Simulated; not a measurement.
# Run report: HCl, single-point calculation

HCl, computed with PBE0/6-31G*, RKS, dispersion D3(BJ).

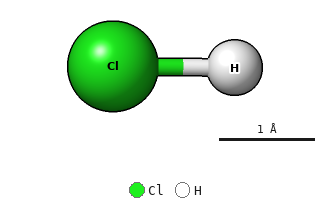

The structure (ball-and-stick view, seen on its broad side). Bond lengths as drawn: Cl–H 1.28 Å.

The input:
```yaml
basis:
  gaussian:
    orbitals: "6-31G*"
    ghost_atoms: [{symbol: Cl, position_ang: [-1.440180, -0.504300, 0.203120]}, {symbol: H, position_ang: [-1.395540, 0.401710, -0.696740]}]
crystal:
  periodic: [false, false, false]
  atoms:
    - symbol: Cl
      position_ang: [2.010760, 0.277960, 0.147580]
    - symbol: H
      position_ang: [0.824950, -0.175380, 0.346040]
hamiltonian: {xc: pbe0, dispersion: d3bj}
```

Run as:
```bash
dft run molecule.yaml --threads 1 --pin off --max-ram 2610MiB --events-out events.jsonl --progress --plain --runs-dir runs
```

The program's output:
```
Functional definition: PBE0
  name "PBE0"
  parameter a = 0.25
  parameter kappa = 0.804
  parameter beta = 0.06672455060314922
  exchange = (1 - a)*pbe_x(kappa = kappa, mu = beta*pi^2/3) + a*exact_x
  correlation = pbe_c(beta = beta)
327 factors; integrals over basis functions are off by at most 8.4e-4 eV
mean field evaluation 1: about -12534.0025 eV, gradient 9.4e0 eV
mean field evaluation 2: about -12534.0938 eV, gradient 8.2e0 eV
mean field evaluation 4: about -12534.2719 eV, gradient 1.6e-1 eV
mean field evaluation 8: about -12534.2701 eV, gradient 5.0e-4 eV
mean field -12534.27013869 eV, -460.6259315635 hartree, gradient 3.2e-5 eV, S^2 0.000000; 0 other end points of the search recorded, 0 dependent functions left out
reference -12534.27015487 eV, -460.6259321578 hartree; 9, 9 occupied and 33, 33 virtual orbitals, 327 factors
Total energy: -12534.27729312 eV, -460.6261944839 hartree
```

Summary:

```tsv
quantity	value
outcome	converged
total energy	−460.626194 hartree
SCF energy	−460.625932 hartree
dispersion energy	−0.000262 hartree
basis functions	42
SCF solution under orbital rotations	stable
hardware	1 thread of Intel Xeon @ 2.70GHz, 189 GiB of memory available, shared host
wall time	0.59 s
peak memory	0.084 GiB
```
